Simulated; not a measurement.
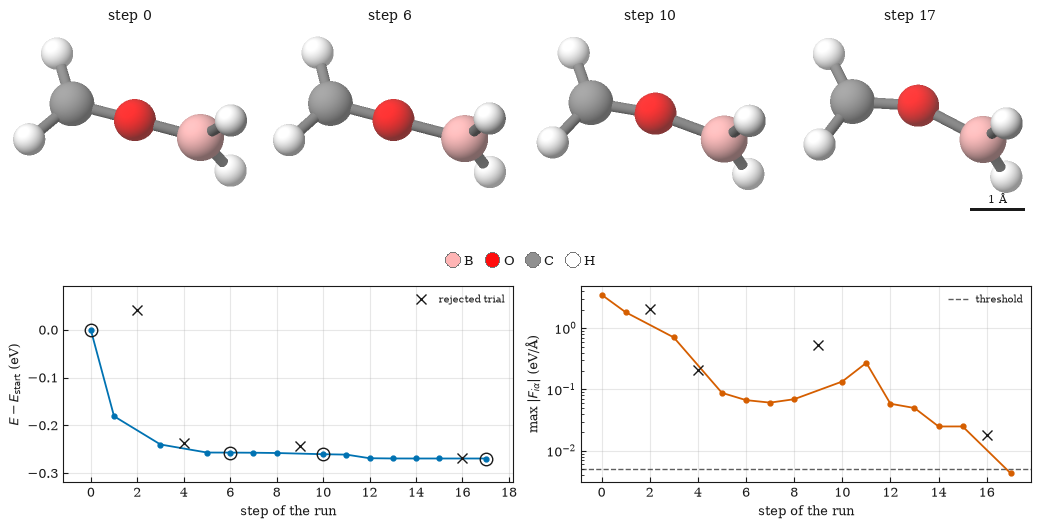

Frames of a relaxation of CH$_{4}$BO (charge +1), marked on the history of the run. A ball-and-stick model, seen from a free direction.

Method: RKS PBE0-D4/def2-TZVP.

Input file:
```yaml
crystal:
  periodic: [false, false, false]
  atoms:
    - {symbol: B, position_ang: [-0.999730, 0.382100, -0.635000]}
    - {symbol: O, position_ang: [0.022110, -0.014380, 0.018810]}
    - {symbol: C, position_ang: [1.006800, -0.385420, 0.640050]}
    - {symbol: H, position_ang: [-1.217610, -0.046100, -1.705560]}
    - {symbol: H, position_ang: [-1.727600, 1.174700, -0.167070]}
    - {symbol: H, position_ang: [0.955310, -1.250030, 1.306850]}
    - {symbol: H, position_ang: [1.960730, 0.139140, 0.541920]}
basis:
  gaussian: {orbitals: def2-TZVP}
total_charge: 1
hamiltonian: {xc: pbe0, dispersion: d4}
relax: {f_tol: 0.005, max_steps: 200}
```

Run as
```bash
dft run in.yaml --threads 2 --pin off --events-out ev --progress --plain --max-ram 4352MiB
```

What happens along the run?

Answer. The largest move after the best rigid fit is that of O2, 0.31 Å. By element the largest moves are O 0.31 Å, H 0.22 Å, B 0.06 Å, C 0.05 Å. Among the contacts that change: B1–O2 1.276 → 1.403 Å, B1–H4 1.173 → 1.184 Å, O2–C3 1.222 → 1.227 Å. Among the angles between lasting bonds that change: B1–O2–C3 179.5° → 153.6°, H4–B1–H5 119.7° → 131.1°, O2–B1–H4 120.2° → 114.4°. After 13 accepted moves (17 points after the start) the energy has fallen by 0.269 eV. Largest force component: 3.5 eV/Å at the start, 0.0043 eV/Å at the end. The line search rejected the trial steps at points 2, 4, 9, 16 of the run, counted from 0. From step 0 to 6: B1 moves most (0.08 Å), energy −0.257 eV. From step 6 to 10: O2 moves most (0.13 Å), energy −0.003 eV. From step 10 to 17: O2 moves most (0.18 Å), energy −0.009 eV.

```json
{"step": "0", "E − E(0), eV": "0.0000", "largest force component, eV/Å": "3.5127", "note": ""}
{"step": "1", "E − E(0), eV": "-0.1808", "largest force component, eV/Å": "1.8194", "note": ""}
{"step": "2", "E − E(0), eV": "0.0424", "largest force component, eV/Å": "2.0599", "note": "rejected"}
{"step": "3", "E − E(0), eV": "-0.2400", "largest force component, eV/Å": "0.7064", "note": ""}
{"step": "4", "E − E(0), eV": "-0.2358", "largest force component, eV/Å": "0.2093", "note": "rejected"}
{"step": "5", "E − E(0), eV": "-0.2568", "largest force component, eV/Å": "0.0881", "note": ""}
{"step": "6", "E − E(0), eV": "-0.2569", "largest force component, eV/Å": "0.0670", "note": ""}
{"step": "7", "E − E(0), eV": "-0.2572", "largest force component, eV/Å": "0.0610", "note": ""}
{"step": "8", "E − E(0), eV": "-0.2578", "largest force component, eV/Å": "0.0693", "note": ""}
{"step": "9", "E − E(0), eV": "-0.2428", "largest force component, eV/Å": "0.5258", "note": "rejected"}
{"step": "10", "E − E(0), eV": "-0.2603", "largest force component, eV/Å": "0.1348", "note": ""}
{"step": "11", "E − E(0), eV": "-0.2611", "largest force component, eV/Å": "0.2717", "note": ""}
{"step": "12", "E − E(0), eV": "-0.2687", "largest force component, eV/Å": "0.0585", "note": ""}
{"step": "13", "E − E(0), eV": "-0.2692", "largest force component, eV/Å": "0.0498", "note": ""}
{"step": "14", "E − E(0), eV": "-0.2692", "largest force component, eV/Å": "0.0249", "note": ""}
{"step": "15", "E − E(0), eV": "-0.2692", "largest force component, eV/Å": "0.0249", "note": ""}
{"step": "16", "E − E(0), eV": "-0.2691", "largest force component, eV/Å": "0.0179", "note": "rejected"}
{"step": "17", "E − E(0), eV": "-0.2693", "largest force component, eV/Å": "0.0043", "note": ""}
```

Timing: the PBE0-D4/def2-TZVP relaxation behind this (7 atoms in its input) needed 32 s (wall time) on 2 threads of Arm Neoverse V1. The host was shared, and the program was a development build.
